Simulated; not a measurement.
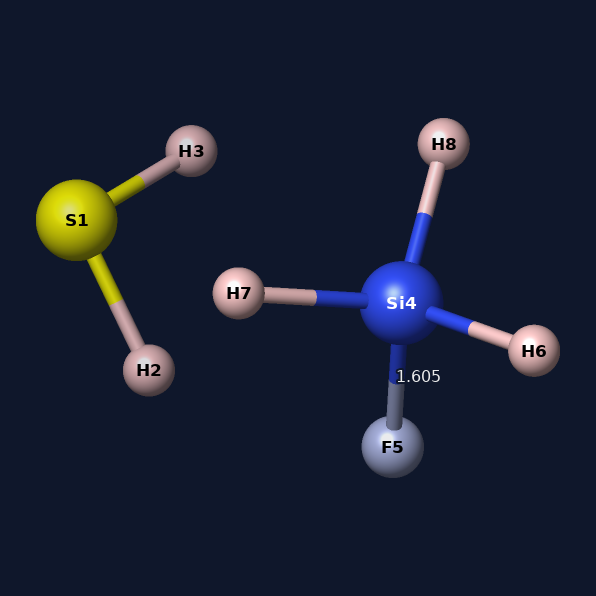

The numbers beside the sticks are distances in Å. Sticks don't show bond order. The geometry was computed by an optimisation with PBE0-D4/def2-TZVP.

Which of the marked bonds are single, double, triple or aromatic?

Si4–F5 single.

Give the structure as SMILES.

F[SiH3].S

The PBE0-D4/def2-TZVP relaxation behind this (8 atoms in its input) took 8.5 s of wall time on 4 threads of Intel Xeon 6975P-C. The host was shared, and the program was a development build.
